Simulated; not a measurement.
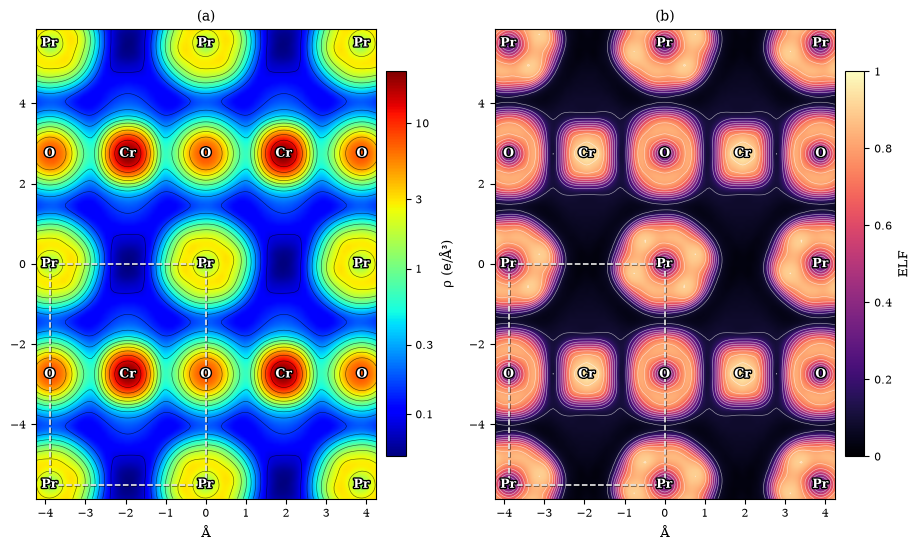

Figure 1: PrCrO₃. (a) valence charge density (pseudo); (b) electron localisation function on the (11̄0) plane of the conventional cell.

Space group Pm-3m; a generated structure, not necessarily the stable one; built by placing these elements on a known structure type; computed pressure about −3 GPa in this cell; the SCF solution may not be the lowest one; no Hubbard U on the f states and no spin–orbit coupling; the program warned that a lower state may break the symmetry; spin-polarised.

All numbers below come from Kohn-Sham DFT of a periodic cell, PBE, built-in PAW.

Question: What does the map show?

Answer: The plane passes through Pr, Cr and O nuclei. Cr–O (1.95 Å): ρ is about 0.65 e/Å³ halfway; the ELF peaks at about 0.85 in the valence shell of O, 0.6 Å from its nucleus, and is about 0.20 at the midpoint; no shared electron pair shows on this line. Pr–O (2.75 Å): ρ is about 0.2 e/Å³ halfway; the ELF is about 0.10 at the midpoint: no shared electron pair shows on this line. Between the atoms the lowest density in this plane is 0.05 e/Å³. The features right at Pr and Cr lie inside the PAW spheres, where the map follows smoothed inner orbitals and isn't to be read closely.

The PBE single point behind this (5 atoms in its input) took 84 s of wall time on 2 threads of Arm Neoverse V2, with a peak memory of 1.2 GiB. Command: `dft run input.yaml --threads 2 --pin off --max-ram 5120MiB --backend cpu --events-out ev --progress --plain --runs-dir out`. The host was shared, so the time is rough. The program was a development build.
